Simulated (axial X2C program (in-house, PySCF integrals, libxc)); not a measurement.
# Relativistic diatomic calculation, with input and output: TeCl

TeCl, single determinant with Ω = 1/2 (not the lowest found). The distance is the PBE0 minimum at charge 0. Computed at this level: expectation values, HF and Kohn-Sham, two-component X2C with atomic mean-field Coulomb and Gaunt terms, Te dyall-cv3z, Cl dyall-av3z (cores contracted) (axial X2C program (in-house, PySCF integrals, libxc)).

**The program's output**
```
two-component X2C + atomic mean field  PBE0
basis functions 186  fitting functions 938  grid points 5082
iter        total energy     max residual
   1      -7251.798705699     1.08e+00
   2      -7251.971436990     4.15e-03
   3      -7251.971472833     3.10e-03
   4      -7251.971668421     5.32e-04
   5      -7251.971670082     4.00e-04
   6      -7251.971675049     7.35e-05
   7      -7251.971675155     1.77e-05
   8      -7251.971675164     3.88e-06
   9      -7251.971675165     1.66e-06
converged
one-electron -10348.96065131  Coulomb 3106.16290057  exact exchange -50.59036714  xc functional -154.88870403  nuclear repulsion 200.42530182  atomic mean-field constant -4.12015508
```

**Expectation values by level of theory**

```
                                             quantity   PBE0     HF  PBE50  TPSSh    PBE
effective field for an electron dipole moment (GV/cm)  −14.8  −18.1  −16.0  −14.1  −13.5
           field gradient at the first nucleus (a.u.)  −4.00  −4.71  −4.42  −3.69  −3.52
          field gradient at the second nucleus (a.u.)  0.827   1.32   1.03  0.704  0.622
                           A∥/gI, first nucleus (MHz)  −4310  −5140  −4580  −4150  −4010
                          A∥/gI, second nucleus (MHz)   −768   −784   −766   −763   −770
```

Each column comes from one determinant with 3 or more unpaired spinors, which can mix states, in a basis with contracted cores. The levels disagree widely: the field gradient at the second nucleus runs from 0.622 to 1.32 a.u. They may not all have settled in the same state, and these values aren't reliable properties of the molecule.

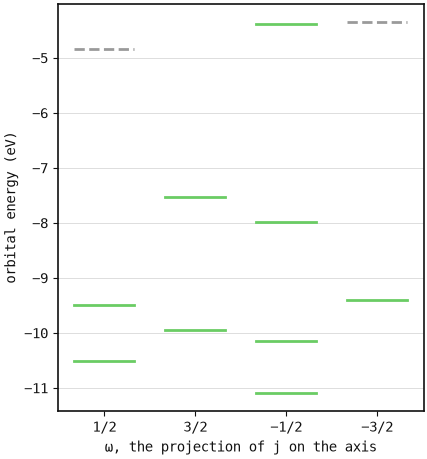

*Orbital energies (PBE0) near the frontier at 2.33 Å, filled (solid) and empty (dashed).*

The highest filled spinor (−1/2; 50 % Te p, 22 % Cl p) lies at −4.39 eV, the lowest empty one (1/2; 78 % Te p, 15 % Cl p) at −4.85 eV.

**Input**
```
{"zs": [52, 17], "q": 0, "bas": ["dyall-cv3z", "dyall-av3z"], "r0": 2.35, "levels": ["PBE0", "HF", "PBE50", "TPSSh", "PBE"], "nst": 3}
```

The line is the task of a batch: nuclear charges, charge, bases, the levels to run, a first guess of the distance and further settings. This report covers the levels named above. The log is that of the reference distance.

Launched within a batch (the task file carries these settings):
```bash
python <driver script> task.json out
```

**Results in brief**

- outcome: converged; the levels of theory disagree widely
- hardware: 1 thread of Arm Neoverse N1, 98 GiB of memory available, shared host
- wall time: 6.5 s
- peak memory: 0.37 GiB
